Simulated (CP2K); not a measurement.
# C2HF2Si (SMILES C#C[Si](F)F): AM1

What is the vertical ionisation energy of C2HF2Si at AM1? 

Program for the calculation: CP2K 2026.2.

2 further runs of the same task are left out: 2 set aside as unsound or not needed.

**1. The system as given**

C2HF2Si: 6 atoms, total charge 0, spin state doublet. SMILES: `C#C[Si](F)F`. Geometry: relaxed at PBE0-D4/def2-TZVP.

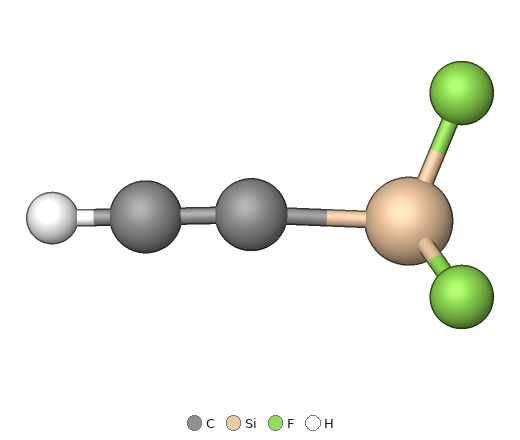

The structure, seen from a chosen angle (carbon grey, silicon light orange, fluorine green, hydrogen white).

**2. A single-point energy at AM1**

Contents of mol.inp:

```
&global
  project_name mol
  run_type ENERGY
  print_level MEDIUM
&end global

&force_eval
  method Quickstep
  &dft
    multiplicity 2
    uks T
    &qs
      method AM1
      eps_default 1.0E-10
      &se
        &coulomb
          cutoff [angstrom] 50
          rc_range [angstrom] 0
        &end coulomb
        &exchange
          cutoff [angstrom] 50
          rc_range [angstrom] 0
        &end exchange
      &end se
    &end qs
    &poisson
      periodic NONE
      poisson_solver ANALYTIC
    &end poisson
    &scf
      scf_guess ATOMIC
      eps_scf 1.0E-06
      max_scf 50
      &ot
        minimizer CG
        preconditioner FULL_ALL
      &end ot
      &outer_scf
        eps_scf 1.0E-06
        max_scf 5
      &end outer_scf
    &end scf
    &print
      &moments
        periodic F
        reference COM
        max_moment 1
      &end moments
      &mo_cubes
        nlumo 3
        nhomo -1
        write_cube F
      &end mo_cubes
      &hirshfeld OFF
      &end hirshfeld
    &end print
  &end dft
  &subsys
    &cell
      abc 11.1 12.3 14.8
      periodic NONE
    &end cell
    &coord
      C     -0.085900     0.313400     1.696400
      C     -0.084900     0.112400     0.506300
      Si    -0.336300    -0.088600    -1.273300
      F     -0.156000    -1.617200    -1.664300
      F      0.771500     0.732700    -2.060700
      H     -0.066400     0.483200     2.749300
    &end coord
    &topology
      &center_coordinates
      &end center_coordinates
    &end topology
  &end subsys
&end force_eval
```

Started as:

```console
$ OMP_NUM_THREADS=1 cp2k.psmp -i mol.inp -o mol.out
```

Standard output:

```text
CP2K| version string:                                       CP2K version 2026.2
[...]
 GLOBAL| Method name                                                        CP2K
[...]
 GLOBAL| Run type                                                         ENERGY
[...]
                             - Atoms:                                          6
[...]
                             - Spherical basis functions:                     21
[...]
 Number of electrons:                                                         14
[...]
     1 OT CG       0.15E+00    0.0     0.19574914       -43.5937563937 -4.36E+01
[...]
     3 OT CG       0.11E+01    0.0     0.00000040       -48.7222603437 -4.46E-10
  *** SCF run converged in     3 steps ***
  Core-core repulsion energy [eV]:                           1602.15253366665706
  Core Hamiltonian energy [eV]:                             -2229.71509566274835
  Two-electron integral energy [eV]:                        -1396.47513315288325
  Electronic energy [eV]:                                   -2927.95266223918952
  Total energy [eV]:                                        -1325.80012857253269
  Atomic reference energy [eV]:                              1320.02979236722081
  Heat of formation [kcal/mol]:                              -133.06712461161951
[...]
 SE_DIPOLE| Moment [Debye]          1.89921580      -0.93298851      -1.08656220
 SE_DIPOLE| Derivative [a.u.]       0.00000000       0.00000000       0.00000000
 *** WARNING in qs_scf_post_se.F:140 :: Printing of MO cube files not ***
 *** implemented for Semi-Empirical method.                           ***
 ENERGY| Total FORCE_EVAL ( QS ) energy [hartree]            -48.722260343738277
[...]
```

Wall time 1.3 s (1 thread of Arm Neoverse V1, shared host).

**3. The singlet cation**

Contents of molecule.inp:

```
&GLOBAL
 PROJECT_NAME molecule
 RUN_TYPE ENERGY
 PRINT_LEVEL MEDIUM
&END

&FORCE_EVAL
 METHOD QUICKSTEP
 &DFT
  CHARGE 1
  &QS
   METHOD AM1
   EPS_DEFAULT 1.0E-10
   &SE
    &COULOMB
     CUTOFF [angstrom] 50
     RC_RANGE [angstrom] 0
    &END
    &EXCHANGE
     CUTOFF [angstrom] 50
     RC_RANGE [angstrom] 0
    &END
   &END
  &END
  &POISSON
   PERIODIC NONE
   POISSON_SOLVER ANALYTIC
  &END
  &SCF
   SCF_GUESS ATOMIC
   EPS_SCF 1.0E-06
   MAX_SCF 100
   ADDED_MOS 8
   &DIAGONALIZATION
    ALGORITHM STANDARD
   &END
   &MIXING
    METHOD DIRECT_P_MIXING
    ALPHA 0.4
   &END
  &END
  &PRINT
   &MOMENTS
    PERIODIC F
    REFERENCE COM
    MAX_MOMENT 1
   &END
   &MO ON
    ENERGIES T
    OCCUPATION_NUMBERS T
    NDIGITS 6
    &EACH
     QS_SCF 0
    &END
    ADD_LAST NUMERIC
   &END
   &HIRSHFELD OFF
   &END
  &END
 &END
 &SUBSYS
  &CELL
   ABC 11.1 12.3 14.8
   PERIODIC NONE
  &END
  &COORD
   C     -0.085900     0.313400     1.696400
   C     -0.084900     0.112400     0.506300
   Si    -0.336300    -0.088600    -1.273300
   F     -0.156000    -1.617200    -1.664300
   F      0.771500     0.732700    -2.060700
   H     -0.066400     0.483200     2.749300
  &END
  &TOPOLOGY
   &CENTER_COORDINATES
   &END
  &END
 &END
&END
```

Started as:

```console
$ OMP_NUM_THREADS=1 cp2k.psmp -i molecule.inp -o molecule.out
```

Standard output:

```text
CP2K| version string:                                       CP2K version 2026.2
[...]
 GLOBAL| Method name                                                        CP2K
[...]
 GLOBAL| Run type                                                         ENERGY
[...]
                             - Atoms:                                          6
[...]
                             - Spherical basis functions:                     21
[...]
 Number of electrons:                                                         26
[...]
     1 P_Mix/Diag. 0.40E+00    0.0     0.92411416       -42.9752024687 -4.30E+01
[...]
    17 DIIS/Diag.  0.15E-06    0.0     0.00000024       -48.4100480118 -9.41E-12
  *** SCF run converged in    17 steps ***
  Core-core repulsion energy [eV]:                           1602.15253366665706
  Core Hamiltonian energy [eV]:                             -2186.34268386598660
  Two-electron integral energy [eV]:                        -1466.22849752722982
  Electronic energy [eV]:                                   -2919.45693262960140
  Total energy [eV]:                                        -1317.30439896294456
  Atomic reference energy [eV]:                              1320.02979236722081
  Heat of formation [kcal/mol]:                                62.84906993957364
[...]
 SE_DIPOLE| Moment [Debye]          4.50303749      -1.92775241      -0.89168938
 SE_DIPOLE| Derivative [a.u.]       0.00000000       0.00000000       0.00000000
 ENERGY| Total FORCE_EVAL ( QS ) energy [hartree]            -48.410048011782905
[...]
```

Run time: 0.24 s. Hardware: 1 thread of Arm Neoverse V1, shared host.

**4. What came out**

Level: AM1.

```
                                          quantity            value
                     doublet C2HF2Si: total energy     -48.72226 Eh
                    doublet C2HF2Si: dipole moment           2.38 D
                doublet C2HF2Si: heat of formation  -133.1 kcal/mol
                      singlet cation: total energy     -48.41005 Eh
                       singlet cation: HOMO energy        -16.82 eV
                       singlet cation: LUMO energy         -8.17 eV
                     singlet cation: HOMO–LUMO gap          8.65 eV
                 singlet cation: heat of formation    62.8 kcal/mol
vertical ionisation energy (to the singlet cation)         8.496 eV
```

Removing an electron at fixed nuclei costs 8.50 eV (196 kcal/mol). Only the singlet of the ionised species was computed; a triplet could lie lower.
